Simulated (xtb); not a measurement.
# C2H6NSSi (SMILES [CH2]C(=S)[SiH2]N) at GFN2-xTB

Wanted: a structure relaxation of C2H6NSSi. 

The results are computed with xtb 6.7.1 later snapshot.

2 further runs of the same task are left out: 2 set aside as unsound or not needed.

### Step 1. The structure to begin with

C2H6NSSi: 11 atoms, total charge 0, spin state doublet. As SMILES, `[CH2]C(=S)[SiH2]N`. All atoms were displaced at random from a relaxed shape. The run starts from this shape.

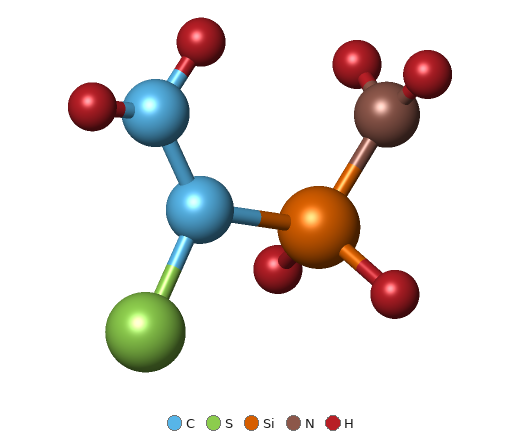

Viewed from a chosen angle; carbon blue, sulfur green, silicon orange, nitrogen brown, hydrogen red.

### Step 2. A structure relaxation at GFN2-xTB

xcontrol reads:

```
$opt
   engine=rf
$end
```

input.xyz reads:

```xyz
11

C     -0.22436     1.61135     0.83890
C      0.02842     0.28482     1.11192
S      0.28253    -0.27554     2.68841
Si     0.12701    -1.08667    -0.08253
N      0.07305    -0.63168    -1.66277
H     -0.29334     1.84548    -0.19973
H     -0.22228     2.34603     1.51956
H      1.42069    -1.68741     0.06842
H     -1.05871    -1.95074     0.16559
H      0.74717    -0.14860    -2.11557
H     -0.82619    -0.41594    -2.05507
```

The run is started by

```console
$ xtb -u 1 --opt normal --gfn 2 -I xcontrol -- input.xyz > run.log 2> xtb.err
```

The program printed:

```text
* xtb version 6.7.1
[...]
          :  # basis functions                  38          :
[...]
          :  # electrons                        29          :
[...]
          :  Hamiltonian                  GFN2-xTB          :
[...]
          :  net charge                          0          :
          :  unpaired electrons                  1          :
[...]
   *** convergence criteria satisfied after 20 iterations ***
[...]
   *** GEOMETRY OPTIMIZATION CONVERGED AFTER 9 ITERATIONS ***
[...]
   *** convergence criteria satisfied after 3 iterations ***
[...]
         ::                     SUMMARY                     ::
         :::::::::::::::::::::::::::::::::::::::::::::::::::::
         :: total energy             -15.181270314202 Eh    ::
         :: gradient norm              0.000609457152 Eh/a0 ::
         :: HOMO-LUMO gap              3.402643987881 eV    ::
         ::.................................................::
         :: SCC energy               -15.366882406049 Eh    ::
         :: -> isotropic ES            0.029503302692 Eh    ::
         :: -> anisotropic ES          0.003764838278 Eh    ::
         :: -> anisotropic XC          0.007135469827 Eh    ::
         :: -> dispersion             -0.007806608153 Eh    ::
         :: repulsion energy           0.185612091846 Eh    ::
         :: add. restraining           0.000000000000 Eh    ::
         :: total charge              -0.000000000000 e     ::
         :::::::::::::::::::::::::::::::::::::::::::::::::::::
[...]
        15        1.2966           -0.3564237              -9.6988 (HOMO)
        16                         -0.2313788              -6.2961 (LUMO)
[...]
     #   Z          covCN         q      C6AA      α(0)
     1   6          2.905    -0.095    30.394     9.040
     2   6          2.826    -0.037    28.899     8.809
     3  16          1.173    -0.224   148.819    20.625
     4  14          3.682     0.494    97.420    18.909
     5   7          2.541    -0.405    30.555     8.209
     6   1          0.926     0.026     2.640     2.541
     7   1          0.926     0.046     2.366     2.405
     8   1          0.919    -0.066     4.504     3.319
     9   1          0.919    -0.066     4.521     3.325
    10   1          0.861     0.164     1.311     1.794
    11   1          0.861     0.163     1.313     1.795
[...]
     #   Z sym  total        # sym  WBO       # sym  WBO       # sym  WBO
 ---------------------------------------------------------------------------
     1   6      3.863 --     2      1.804     6      0.975     7      0.967
     2   6      3.898 --     1      1.804     3      1.268     4      0.741
     3  16      1.480 --     2      1.268
     4  14      3.733 --     5      1.146     8      0.880     9      0.879
                             2      0.741
     5   7      3.200 --     4      1.146    11      0.963    10      0.963
     6   1      0.999 --     1      0.975
     7   1      0.993 --     1      0.967
     8   1      0.993 --     4      0.880
     9   1      0.993 --     4      0.879
    10   1      0.973 --     5      0.963
    11   1      0.973 --     5      0.963
 ---------------------------------------------------------------------------
[...]
molecular dipole:
                 x           y           z       tot (Debye)
 q only:       -0.073      -0.163      -1.388
   full:       -0.148       0.325      -1.483       3.876
molecular quadrupole (traceless):
[...]
          | TOTAL ENERGY              -15.181270314202 Eh   |
          | GRADIENT NORM               0.000609457152 Eh/α |
          | HOMO-LUMO GAP               3.402643987881 eV   |
           -------------------------------------------------
[...]
```

Standard error:

```text
normal termination of xtb
```

It also wrote xtbopt.xyz:

```text
11
 energy: -15.181270314202 gnorm: 0.000609457152 xtb: 6.7.1
C           -0.17464369247970        1.57855739527833        0.81214321407214
C            0.03215091806387        0.31109770283192        1.17650817245101
S            0.22836222911766       -0.22684680177146        2.78365411276231
Si           0.13580510742366       -1.13897315179730       -0.08087612800552
N            0.01428678086461       -0.63232062237828       -1.71741427922848
H           -0.29301196931292        1.84727448204718       -0.22421201996914
H           -0.23327603668751        2.37914194941007        1.53228241336879
H            1.45379075057394       -1.74691424200424        0.06987250349762
H           -1.00473495901444       -2.01266167278117        0.17378144473852
H            0.76614063489614       -0.11989514861464       -2.14720920088983
H           -0.87087976344531       -0.34735989022042       -2.10140023279743
```

Run time: 0.066 s. Hardware: 1 thread of Arm Neoverse V2, shared host.

The path in brief:

| step | energy from the first frame kept (eV) |
| --- | --- |
| 0 | 0.0000 |
| 1 | -0.4273 |
| 2 | -0.4922 |
| 3 | -0.4993 |
| 4 | -0.5008 |
| 5 | -0.5016 |
| 6 | -0.5022 |
| 7 | -0.5025 |
| 8 | -0.5026 |

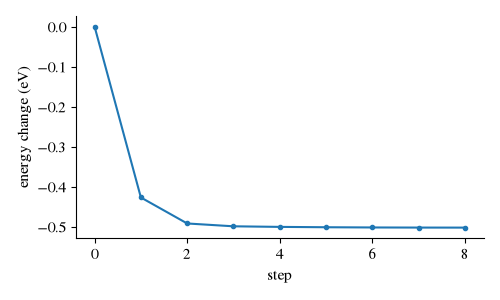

Energy along the run.

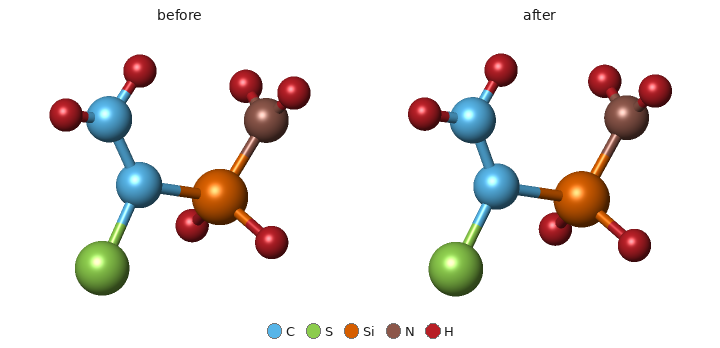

Before and after, at one scale.

After the run. Bond lengths: C1–C2 1.335 Å, C2–S3 1.706 Å, C2–Si4 1.922 Å, Si4–N5 1.717 Å, C1–H6 1.077 Å, C1–H7 1.078 Å, Si4–H8 1.459 Å, Si4–H9 1.459 Å, N5–H10 1.006 Å, N5–H11 1.006 Å. Some angles: C1–C2–S3 125.1°, C1–C2–Si4 123.1°, S3–C2–Si4 111.8°, C2–Si4–N5 113.4°, C2–C1–H6 121.1°, C2–C1–H7 122.1°, C2–Si4–H8 107.2°, C2–Si4–H9 107.2°, N5–Si4–H8 106.6°, N5–Si4–H9 106.7°.

### Step 3. What came out

Level: GFN2-xTB.

```
                      quantity          value
       total energy at the end   -15.18127 Eh
                 dipole moment         3.88 D
   HOMO energy (partly filled)       -9.70 eV
                   LUMO energy       -6.30 eV
             dispersion energy  -20.50 kJ/mol
mean polarisability (D4 model)     80.8 bohr³
```

**Reading.** At the final geometry: Bond lengths: C1–C2 1.335 Å, C2–S3 1.706 Å, C2–Si4 1.922 Å, Si4–N5 1.717 Å, C1–H6 1.077 Å, C1–H7 1.078 Å, Si4–H8 1.459 Å, Si4–H9 1.459 Å, N5–H10 1.006 Å, N5–H11 1.006 Å. Some angles: C1–C2–S3 125.1°, C1–C2–Si4 123.1°, S3–C2–Si4 111.8°, C2–Si4–N5 113.4°, C2–C1–H6 121.1°, C2–C1–H7 122.1°, C2–Si4–H8 107.2°, C2–Si4–H9 107.2°, N5–Si4–H8 106.6°, N5–Si4–H9 106.7°. The optimisation took 9 steps and changed the energy by -0.503 eV.
